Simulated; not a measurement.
**What NaB (Fm-3m) distorts into**

Wanted: the energy along a soft mode of NaB (Fm-3m) and the structure at the end.

Calculated with an electronic-structure code; DFT PBEsol, scalar-relativistic, plane waves, PAW; PAW set soft_1.

## Step 1: Starting point

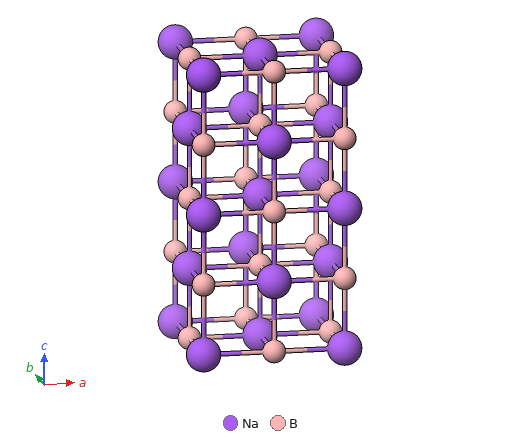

Start, viewed slightly off an axis; sodium purple, boron pink. 1×1×2 cells are drawn. This picture shows the conventional cell, with its axes. Some periodic images of atoms are drawn too.

## Step 2: Phonons on a q mesh

The cell comes from relaxations at this level that are not shown. Stability and thermal properties need the whole zone. Linear response on a 4×4×4 q mesh gives force constants as far as a supercell of that size would.

Input file input.yaml:

```yaml
crystal:
  lattice:
    - [0.0, 2.6511930787, 2.6511930787]
    - [2.6511930787, 0.0, 2.6511930787]
    - [2.6511930787, 2.6511930787, 0.0]
  atoms:
    - { symbol: Na, position: [0.0, 0.0, 0.0] }
    - { symbol: B, position: [0.5, 0.5, 0.5] }
kpoints:
  mp_grid: { grid: [16, 16, 16] }
hamiltonian:
  xc: pbesol
  pseudopotentials: { kind: paw, paw: { folder: soft_1 }, xc_functional: pbe }
scf:
  occupations: { method: methfessel_paxton, width: 0.2 }
output:
  eigenvalues: true
phonons:
  method: dfpt
  qmesh: [4, 4, 4]
  temperatures: { t_max: 1000, t_step: 50 }
  qpath:
    path:
      - [[0.0, 0.0, 0.0], [0.5, 0.0, 0.5], [0.625, 0.25, 0.625]]
      - [[0.375, 0.375, 0.75], [0.0, 0.0, 0.0], [0.5, 0.5, 0.5], [0.5, 0.25, 0.75], [0.5, 0.0, 0.5]]
    npoints: 10
```

Started as:

```
dft run input.yaml --threads 4 --pin off --max-ram 10240MiB --backend cpu --events-out ev --progress --plain --runs-dir out
```

Numbers of over 12 decimals in the logs are rounded to 6 here.

The log of the run:

```text
Engine: dft, aarch64-unknown-linux-gnu
Pseudopotentials: kind: paw
Pseudopotential: Na, paw, valence charge 9, recommended cutoff 420 eV (normal), soft_1/Na.paw
Pseudopotential: B, paw, valence charge 3, recommended cutoff 420 eV (normal), soft_1/B.paw
Functional definition: PBEsol
  exchange = pbesol_x
  correlation = pbesol_c
Crystal: 2 atoms, lattice volume = 37.270 Å³
Basis set: ecut = 420 eV, 725 PW (Γ), exchange–correlation on 54×54×54 points (8 copies of the dense FFT grid, shifted against one another)
Bands: 10, of which v1, the nominal top of the filled ones, is band 6 counted from 1 (5 counted from 0)
Symmetry: 48 space group operations
k-points: 145 of 4096
Non-local potential: Na, projectors of the file, l = 0: 3, l = 1: 2, l = 2: 1
Non-local potential: B, projectors of the file, l = 0: 2, l = 1: 2, l = 2: 1
PAW form: soft (Blöchl's): semilocal exchange-correlation on the pseudo side does not see the compensation charge
PAW frozen core: Na, regenerated for the run's functional, and the local potential with it (the file was generated under x = pbe(κ = 0.804, μ = 0.219515), c = pbe(β = 0.066725))
PAW frozen core: B, regenerated for the run's functional, and the local potential with it (the file was generated under x = pbe(κ = 0.804, μ = 0.219515), c = pbe(β = 0.066725))
PAW one-centre angular grid: Na, 110 points (default); XC on 64 Gauss nodes
PAW one-centre angular grid: B, 110 points (default); XC on 64 Gauss nodes
Initial density: superposition of atomic densities (chi_scale 0.1, normalization cell, long waves kept (reshape's long-wave potential 0.00 eV rms))
Initial wavefunctions: pseudopotential atomic-orbital guess
Functional: x = pbesol(κ = 0.804, μ = 0.123457), c = pbesol(β = 0.046)
SCF iter   1: F=—  HF=-1624.707550 eV  |F-HF|=—  |Δ(HF+E_count)|=         —  Δρ=1.72e-2  dr2=8.18e-2  ethr=3.10e-3  ⟨swp⟩=5.3  Hψ=7992  notcnv=0
preconditioner: auto → none  [metal: Δε(μ)=0.064 eV  Ē_g=7.985 eV  σ=0.200 eV  W_gap=0.26  n_scr=8 (ndim 8)  ℏωp=12.2 eV  f_vac=0.000  D(μ)=1.13/eV (n_scr^D=8)  sad-step TF]
SCF iter   2: F=—  HF=-1624.684135 eV  |F-HF|=—  |Δ(HF+E_count)|=   2.34e-2  S|Δr|=    0.00e0  Δρ=7.23e-3  dr2=2.02e-2  ethr=6.82e-4  ⟨swp⟩=2.0  Hψ=3050  notcnv=0
SCF iter   3: F=—  HF=-1624.677397 eV  |F-HF|=—  |Δ(HF+E_count)|=   6.74e-3  S|Δr|=    0.00e0  Δρ=1.19e-3  dr2=4.24e-4  ethr=1.68e-4  ⟨swp⟩=2.9  Hψ=2267  notcnv=0
SCF iter   4: F=—  HF=-1624.677394 eV  |F-HF|=—  |Δ(HF+E_count)|=   3.89e-6  S|Δr|=    0.00e0  Δρ=3.49e-4  dr2=1.66e-5  ethr=3.54e-6  ⟨swp⟩=2.0  Hψ=1789  notcnv=0
SCF iter   5: F=—  HF=-1624.677406 eV  |F-HF|=—  |Δ(HF+E_count)|=   1.28e-5  S|Δr|=    0.00e0  Δρ=2.50e-5  dr2=1.55e-7  ethr=1.38e-7  ⟨swp⟩=2.0  Hψ=2303  notcnv=0
SCF iter   6: F=—  HF=-1624.677407 eV  |F-HF|=—  |Δ(HF+E_count)|=   1.02e-7  S|Δr|=    0.00e0  Δρ=2.34e-6  dr2=3.24e-9  ethr=1.29e-9  ⟨swp⟩=2.8  Hψ=2143  notcnv=0  defer=2
SCF iter   7: F=—  HF=-1624.677407 eV  |F-HF|=—  |Δ(HF+E_count)|=  9.40e-10  S|Δr|=    0.00e0  Δρ=1.88e-7  dr2=1.97e-11  ethr=2.70e-11  ⟨swp⟩=1.9  Hψ=1696  notcnv=0  defer=2
SCF iter   8: F=-1624.677407 eV  HF=-1624.677407 eV  |F-HF|=6.82e-13  |Δ(HF+E_count)|=  2.05e-12  S|Δr|=    0.00e0  Δρ=1.82e-8  dr2=6.71e-14  ethr=1.00e-12  ⟨swp⟩=6.8  Hψ=6718  notcnv=0
SCF 1 converged in 8 iterations: F = -1624.677407 eV  dr2 = 6.71e-14
  greatest PAW one-centre occupation: 0.999 electrons in one spin orbital (limit 2), on the Na atom at site 0 (counted from 0), in its partial waves of l = 0
Initial density: read from a saved state, or passed on in memory by an earlier SCF of this step, an earlier step, the calling program or the single point that the run made first
iter 1 solved again at ethr=2.38e-7 eV; its pass at ethr=3.10e-3 eV (dr2=2.86e-5 eV) is discarded
SCF iter   1: F=—  HF=-1624.677406 eV  |F-HF|=—  |Δ(HF+E_count)|=         —  Δρ=1.70e-6  dr2=4.97e-10  ethr=2.38e-7  ⟨swp⟩=3.1  Hψ=12383  notcnv=0
eigensolver tolerance schedule: the retry pair's looser diagonalisation over-reported the residual by 57544.78 of it (diagonalisation noise at an unbounded share of the residual, at the tolerance the schedule requests for it); recorded, not acted on — ethr = c·dr2/N_el stays at c = 1.0e-1
preconditioner: auto → none  [metal: Δε(μ)=0.009 eV  Ē_g=8.018 eV  σ=0.200 eV  W_gap=0.04  n_scr=8 (ndim 8)  ℏωp=12.2 eV  f_vac=0.000  D(μ)=1.14/eV (n_scr^D=8)]
SCF iter   2: F=—  HF=-1624.677407 eV  |F-HF|=—  |Δ(HF+E_count)|=   1.96e-7  S|Δr|=    0.00e0  Δρ=1.48e-6  dr2=3.97e-10  ethr=4.14e-12  ⟨swp⟩=3.2  Hψ=3195  notcnv=0
SCF iter   3: F=—  HF=-1624.677407 eV  |F-HF|=—  |Δ(HF+E_count)|=  1.80e-10  S|Δr|=    0.00e0  Δρ=7.72e-7  dr2=1.05e-10  ethr=3.31e-12  ⟨swp⟩=2.0  Hψ=2271  notcnv=0
SCF iter   4: F=—  HF=-1624.677407 eV  |F-HF|=—  |Δ(HF+E_count)|=  5.05e-11  S|Δr|=    0.00e0  Δρ=3.62e-7  dr2=2.25e-11  ethr=1.00e-12  ⟨swp⟩=2.5  Hψ=2319  notcnv=0
SCF iter   5: F=—  HF=-1624.677407 eV  |F-HF|=—  |Δ(HF+E_count)|=  4.55e-12  S|Δr|=    0.00e0  Δρ=2.99e-7  dr2=1.56e-11  ethr=1.00e-12  ⟨swp⟩=3.0  Hψ=4346  notcnv=0
SCF iter   6: F=-1624.677407 eV  HF=-1624.677407 eV  |F-HF|=7.05e-12  |Δ(HF+E_count)|=  5.23e-12  S|Δr|=    0.00e0  Δρ=1.98e-7  dr2=6.41e-12  ethr=1.00e-12  ⟨swp⟩=1.0  Hψ=3480  notcnv=0
SCF 2 converged in 6 iterations: F = -1624.677407 eV  dr2 = 6.41e-12
phonons: the bands overlap, so this run is a metal and interpolates without the dipole-dipole term. If the crystal is really an insulator or semiconductor, its LO-TO splitting is missing
NSCF: frozen V_eff on 145 k-points
WARN: eigensolver did not converge in 2 slots of this pass, the one above among them; of largest residual over every band (k=9): 1 band(s) unlocked (lowest unlocked band 9, counted from 0; max residual 4.66e-6 eV among the unlocked bands, 4.66e-6 eV over every band); of lowest unlocked band (k=9): band 9
NSCF: frozen V_eff on 349 k-points
DFPT response loops at q = (0, 0, 0) (fractional): preconditioner auto → Kerker (q_TF=auto, 2.259 Å⁻¹) (partly filled bands, converged f_vac=0.000); β = 1.00, the filter's whole step (`scf.mixing.beta` (0.50) is not read by the response loops under this deck's `scf.mixing.preconditioner`; to damp them name `kerker` or `kerker_dos`, under which they read `scf.mixing.beta`, and type it under 1.00, their step now; both keys bind the ground state too); Broyden in place of MSR1
NSCF: frozen V_eff on 4352 k-points
DFPT response loops at q = (0, 0, 0.25) (fractional): mixed as the last ones told, above
NSCF: frozen V_eff on 2196 k-points
DFPT response loops at q = (0, 0, -0.5) (fractional): mixed as the last ones told, above
NSCF: frozen V_eff on 2320 k-points
DFPT response loops at q = (0, 0.25, 0.25) (fractional): mixed as the last ones told, above
NSCF: frozen V_eff on 8192 k-points
DFPT response loops at q = (0, 0.25, -0.5) (fractional): mixed as the last ones told, above
NSCF: frozen V_eff on 4352 k-points
DFPT response loops at q = (0, 0.25, -0.25) (fractional): mixed as the last ones told, above
NSCF: frozen V_eff on 1242 k-points
DFPT response loops at q = (0, -0.5, -0.5) (fractional): mixed as the last ones told, above
NSCF: frozen V_eff on 2320 k-points
DFPT response loops at q = (0.25, -0.5, -0.25) (fractional): mixed as the last ones told, above
SCF converged after 8 iterations
Stability not checked: this state was not tested for a lower state beside it, because cold or Methfessel-Paxton smearing, or corrected tetrahedra, fill the levels in a way that the test cannot read (fill_not_monotonic; see scf.lower_state_search)
Free energy (F): -1624.677407 eV
Harris-Foulkes:  -1624.677407 eV  (|F-HF|=6.82e-13)
Internal energy: -1624.676225 eV  (E = F + TS)
E sigma→0 (E₀):  -1624.677111 eV
Entropy (-TS):   -0.001182 eV (-0.591 meV/atom)
Fermi energy:    2.816736 eV
--- Per-component energies (eV) ---
  E_band       = -217.568183
  E_kinetic    = 148.880713
  E_local      = -1526.456776  (includes V_loc(G=0)·N_el)
  E_nonlocal   = 291.696885
  E_hartree    = 523.765948
  E_xc         = -64.149663
  E_vxc        = -79.273811  (∫ρ·V_xc dr)
  E_paw        = -358.281323  (= ΣΔE_a)
  E_vpaw       = -99.947112  (= ΣTr[D̂ρ^β])
  E_aug_tail   = 0.000016  (compensation charges beyond the density's cutoff)
  E_ewald      = -640.201429
  E_core_change = 0.069405  (= ΣΔE_core)
  E_smearing   = -0.001182  (= −TS)
  E_closure    = 0.000000  (closes the sum)
  Σ components = -1624.677407   (vs F -1624.677407, Δ=0.00e0)
--- Band table (eV; the first three rows and the last of 145) ---
  k-point 0: bands = ["-47.9449", "-20.0322", "-20.0322", "-20.0322", "-4.4476", "5.3080", "5.3080", "5.3080", "10.6094", "13.0965"]
  k-point 1: bands = ["-47.9449", "-20.0341", "-20.0324", "-20.0324", "-4.3980", "5.1158", "5.2784", "5.2784", "10.7225", "12.7582"]
  k-point 2: bands = ["-47.9446", "-20.0395", "-20.0329", "-20.0329", "-4.2510", "4.6006", "5.1967", "5.1967", "10.9345", "12.3001"]
  k-point 144: bands = ["-47.9420", "-20.0623", "-20.0623", "-20.0496", "-1.7720", "2.2332", "2.2332", "3.3064", "11.6109", "12.0808"]
--- Phonons (Γ-DFPT): 2 representative perturbations + reference (Σ response iterations 6) ---
  ASR residual: 2.959e-5 → 0.000e0 eV/Å²; symmetrization residual: 5.689e-8 eV/Å²
  ASR residual per site (eV/Å²): 2.96e-5 2.07e-6
  Γ frequencies (cm⁻¹): 0.00 0.00 0.00 306.48 306.48 306.48
--- Phonons (arbitrary-q DFPT): 8 irreducible q on the 4×4×4 mesh ---
  q = [0.0000, 0.0000, 0.0000] (star 1, of the zone-centre solve; hermiticity 4.48e-8, symmetrization 2.95e-13): -0.00 0.00 0.00 306.48 306.48 306.48
  q = [0.0000, 0.0000, 0.2500] (star 8, 2 solved perturbations on 2176 of 4096 k-point pairs; hermiticity 2.17e-7, symmetrization 1.24e-12): 65.87 109.70 109.70 265.24 283.51 283.51
  q = [0.0000, 0.0000, -0.5000] (star 4, 2 solved perturbations on 1098 of 4096 k-point pairs; hermiticity 8.09e-14, symmetrization 8.83e-13): -39.16 182.26 182.26 198.92 236.86 236.86
  q = [0.0000, 0.2500, 0.2500] (star 6, 4 solved perturbations in 3616 linear systems a pass and spin channel, the states on 1160 of 4096 k-point pairs; hermiticity 2.15e-7, symmetrization 6.07e-13): -77.80 -77.80 183.10 216.15 302.64 302.64
  q = [0.0000, 0.2500, -0.5000] (star 24, 4 solved perturbations in 12544 linear systems a pass and spin channel, the states on 4096 of 4096 k-point pairs; hermiticity 2.67e-7, symmetrization 8.33e-13): -147.72 53.86 55.71 252.06 278.90 280.97
  q = [0.0000, 0.2500, -0.2500] (star 12, 4 solved perturbations in 6672 linear systems a pass and spin channel, the states on 2176 of 4096 k-point pairs; hermiticity 3.25e-7, symmetrization 6.81e-13): -113.75 145.40 181.05 193.69 240.80 300.34
  q = [0.0000, -0.5000, -0.5000] (star 3, 4 solved perturbations in 1940 linear systems a pass and spin channel, the states on 621 of 4096 k-point pairs; hermiticity 1.38e-7, symmetrization 7.81e-13): -209.70 -133.54 -133.54 282.57 304.16 304.16
  q = [0.2500, -0.5000, -0.2500] (star 6, 4 solved perturbations in 3498 linear systems a pass and spin channel, the states on 1160 of 4096 k-point pairs; hermiticity 1.04e-7, symmetrization 1.32e-12): -174.58 -174.58 187.02 207.90 288.37 288.37
  sum rule: each row above includes the acoustic sum rule's correction from the zone centre's row sums; it moved no ω² by more than (0.59 cm⁻¹)²
  mesh force constants: q→R imaginary residual 8.40e-18; ASR residual 2.959e-5 → 0.000e0 eV/Å²; symmetrization residual 2.887e-15 eV/Å²
  interpolated dispersion: 62 rows × 6 modes
  density of states and harmonic sums: on the 20×20×20 q-mesh, interpolated from the force constants of a 4×4×4 supercell (no non-analytic term)
  largest difference from the sums on the solved wave vectors: F 8.02e-2 eV, S 1.09e-4 and C_V 2.97e-5 eV/K
  zero-point energy: 0.060855 eV/cell   skipped modes (ω ≤ 0): 389, of them read as no rigid motion or as one in doubt: 386 (1.523e0 modes/cell left out, lowest -209.70 cm⁻¹)   left out of the sums: 2.54e-1 of the cell's modes: C_V's classical limit lies that fraction below 3 k_B per atom; for a crystal, a wire or a layer, F and S can be off by more, and a phonons.interpolated_qmesh denser along its periods is the remedy for the sampling
```

Wall time 3.8 min (4 threads of Arm Neoverse V2, shared host); peak memory 3.2 GiB.

In the SCF lines HF is the Harris–Foulkes energy and dr2 the Hartree energy of the density residual, in eV; the loop may stop once dr2 is under the threshold and the program's other checks hold. Hψ counts applications of the Hamiltonian.

Numbers from this step:

| Item | Value |
| --- | --- |
| volume per atom | 18.63 Å³ |
| gap on the k-mesh | 0 eV |
| sum-rule residual before enforcement | 2.96e-5 eV/Å² |
| lowest frequency on the path | -209.7 cm⁻¹ |
| point group | m-3m |
| highest frequency on the path or at a solved wavevector | 306.5 cm⁻¹ |
| highest optical mode at the zone centre (no LO-TO term) | 306.5 cm⁻¹ |
| lowest optical zone-centre mode | 306.5 cm⁻¹ |
| lowest mode on the q mesh (acoustic modes at Γ apart) | -209.7 cm⁻¹ |

Frequencies (cm⁻¹) solved at each irreducible wavevector; negative means imaginary. Frequencies by wavevector, by row:

```tsv
q in reciprocal lattice units	star	mode 1	mode 2	mode 3	mode 4	mode 5	mode 6
0 0 0	1	0	0	0	306.5	306.5	306.5
0 0 0.25	8	65.9	109.7	109.7	265.2	283.5	283.5
0 0 -0.5	4	-39.2	182.3	182.3	198.9	236.9	236.9
0 0.25 0.25	6	-77.8	-77.8	183.1	216.2	302.6	302.6
0 0.25 -0.5	24	-147.7	53.9	55.7	252.1	278.9	281
0 0.25 -0.25	12	-113.8	145.4	181.1	193.7	240.8	300.3
0 -0.5 -0.5	3	-209.7	-133.5	-133.5	282.6	304.2	304.2
0.25 -0.5 -0.25	6	-174.6	-174.6	187	207.9	288.4	288.4
```

Interpolated from a 4×4×4 q mesh. Phonon branches along the path, in cm⁻¹:

```tsv
point	branch 1	branch 2	branch 3	branch 4	branch 5	branch 6
Γ	0	0	0	306	306	306
X	-210	-134	-134	283	304	304
U	-186	-89	-8	264	281	286
jump to K	-186	-89	-8	264	281	286
Γ	0	0	0	306	306	306
L	-39	182	182	199	237	237
W	-175	-175	187	208	288	288
X	-210	-134	-134	283	304	304
```

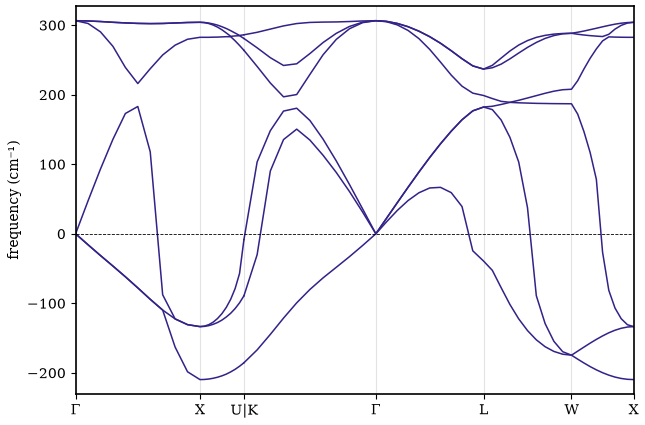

Phonon branches along the path.

Symmetry leaves 8 wavevectors to solve. The lowest mode among them, the acoustic zeros apart, lies at q = (0, -0.5, -0.5) and is imaginary, 209.7i cm⁻¹, so the energy falls along it.

## Step 3: The mode frozen in, largest atomic shift 0 Å

The mode followed lies at q = (0.25, -0.5, -0.25) with frequency 174.6i cm⁻¹ and is 2-fold degenerate, one of the unstable modes though not the softest. At small amplitude the distorted cell has space group no. 121 by a symmetry search on the positions. The undistorted cell that holds it gives the zero of energy on the same k mesh.

System of this step: NaB. It takes space group Fm-3m (No. 225, cubic). Conventional cell: a = 5.302 Å, b = 5.302 Å, c = 5.302 Å, α = 90.00°, β = 90.00°, γ = 90.00°. Na has 6 B at 2.65 Å nearest. Nearest to B lie 6 Na at 2.65 Å. Farther neighbours are not listed.

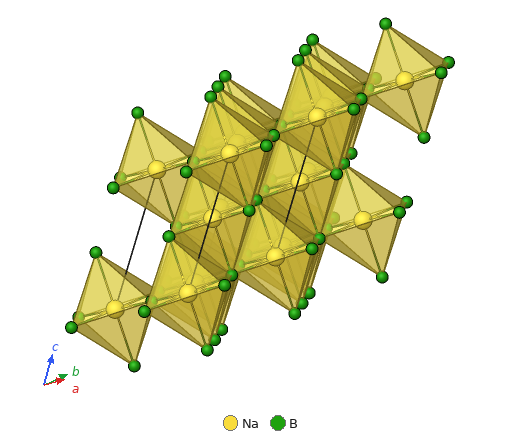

The cell of this step (sodium yellow, boron green). 1×2×1 cells are drawn. Some periodic images of atoms are drawn too.

input.yaml, the sections that differ from step 2:

```yaml
crystal:
  lattice:
    - [0.0, 0.0, -5.3023861574]
    - [5.3023861574, 0.0, 0.0]
    - [2.6511930787, -5.3023861574, -2.6511930787]
  atoms:
    - { symbol: Na, position: [0.5, 0.5, 0.0] }
    - { symbol: Na, position: [0.0, 0.0, 0.0] }
    - { symbol: Na, position: [0.25, 0.75, 0.5] }
    - { symbol: Na, position: [0.75, 0.25, 0.5] }
    - { symbol: B, position: [0.5, 0.0, 0.0] }
    - { symbol: B, position: [0.0, 0.5, 0.0] }
    - { symbol: B, position: [0.25, 0.25, 0.5] }
    - { symbol: B, position: [0.75, 0.75, 0.5] }
kpoints:
  mp_grid: { grid: [8, 8, 8] }
output:
  forces: true
  stress: true
  eigenvalues: true
# hamiltonian, scf: as in step 2
# phonons: removed
```

The log of the run:

```text
[...]
Crystal: 8 atoms, lattice volume = 149.078 Å³
Basis set: ecut = 420 eV, 2913 PW (Γ), exchange–correlation on 72×72×90 points (8 copies of the dense FFT grid, shifted against one another)
Bands: 32, of which v1, the nominal top of the filled ones, is band 24 counted from 1 (23 counted from 0)
Symmetry: 64 space group operations
[...]
k-points: 59 of 512
[...]
k-point 0: bands = [... 20 lower, 1.2919, 2.2332, 2.2332, 2.2332, 2.2332, 3.3056, 3.3056, 3.8370, ... 4 higher]
  k-point 1: bands = [... 20 lower, 1.4906, 1.8320, 1.8320, 2.7145, 2.7145, 3.3780, 3.3780, 3.8795, ... 4 higher]
  k-point 2: bands = [... 20 lower, 1.5351, 1.5351, 1.9854, 3.2247, 3.2247, 3.5593, 3.5593, 4.0043, ... 4 higher]
  k-point 58: bands = [... 20 lower, 1.3032, 1.3032, 1.3032, 1.3032, 4.0395, 4.0395, 4.0395, 4.0395, ... 4 higher]
[key lines of the parts left out:]
SCF converged after 7 iterations
Free energy (F): -6498.707405 eV
Fermi energy:    2.808532 eV
P = ⅓ Tr σ = -0.0012 GPa (-0.012 kbar)
```

Wall time 2.8 s (4 threads); peak memory 0.53 GiB; 11 s of CPU time.

This step gave:

```
pressure                         : -0.001226 GPa
energy from the undistorted cell : 0 meV/atom
```

The run ends at a pressure of 0.00 GPa.

## Step 4: The mode frozen in, largest atomic shift 0.6 Å

The atoms are moved along the unstable eigenvector, the largest shift by 0.6 Å, with the cell fixed.

input.yaml, the sections that differ from step 3:

```yaml
crystal:
  lattice:
    - [0.0, 0.0, -5.3023861574]
    - [5.3023861574, 0.0, 0.0]
    - [2.6511930787, -5.3023861574, -2.6511930787]
  atoms:
    - { symbol: Na, position: [0.4550548518, 0.5449451482, 0.0] }
    - { symbol: Na, position: [0.0449451482, -0.0449451482, 0.0] }
    - { symbol: Na, position: [0.2050548518, 0.7050548518, 0.5] }
    - { symbol: Na, position: [0.7949451482, 0.2949451482, 0.5] }
    - { symbol: B, position: [0.5800138006, 0.0800138006, 0.0] }
    - { symbol: B, position: [-0.0800138006, 0.4199861994, 0.0] }
    - { symbol: B, position: [0.3300138006, 0.1699861994, 0.5] }
    - { symbol: B, position: [0.6699861994, 0.8300138006, 0.5] }
# kpoints, hamiltonian, scf, output: as in step 3
```

The log of the run:

```text
[...]
Crystal: 8 atoms, lattice volume = 149.078 Å³
Basis set: ecut = 420 eV, 2913 PW (Γ), exchange–correlation on 72×72×90 points (8 copies of the dense FFT grid, shifted against one another)
Bands: 32, of which v1, the nominal top of the filled ones, is band 24 counted from 1 (23 counted from 0)
Symmetry: 8 space group operations
[...]
k-points: 59 of 512 (time reversal used)
[...]
k-point 0: bands = [... 20 lower, 0.9818, 1.9306, 2.1089, 2.8684, 2.9441, 2.9441, 2.9754, 4.8785, ... 4 higher]
  k-point 1: bands = [... 20 lower, 1.1961, 1.6336, 2.4341, 2.5104, 3.0310, 3.0310, 3.4150, 4.8764, ... 4 higher]
  k-point 2: bands = [... 20 lower, 1.3348, 1.7369, 2.2095, 2.8000, 3.2612, 3.2612, 3.9335, 4.8435, ... 4 higher]
  k-point 58: bands = [... 20 lower, 1.3419, 1.5396, 1.5862, 1.5862, 3.3265, 4.6533, 4.6533, 4.7491, ... 4 higher]
[key lines of the parts left out:]
SCF converged after 8 iterations
Free energy (F): -6500.411428 eV
Fermi energy:    2.797247 eV
P = ⅓ Tr σ = -3.2039 GPa (-32.039 kbar)
```

It took 4.7 s on 4 threads; peak memory 0.5 GiB.

Numbers from this step:

- pressure: -3.204 GPa
- energy from the undistorted cell: -213.1 meV/atom

The energy, extrapolated to zero smearing, is -213.14 meV/atom against the undistorted cell.

The run ends at a pressure of -3.20 GPa, with forces up to 1.6 eV/Å.

[end of part 1 of 3]

[Logs are printed without paths, hosts, clocks, repeated set-up lines and the standing remarks that a program may print on its own settings, such as how far it seeks lower states.]

[Hosts, paths, dates, database ids (printed as entryN), source tags and the programs' standing remarks are cut or masked in the printed files.]
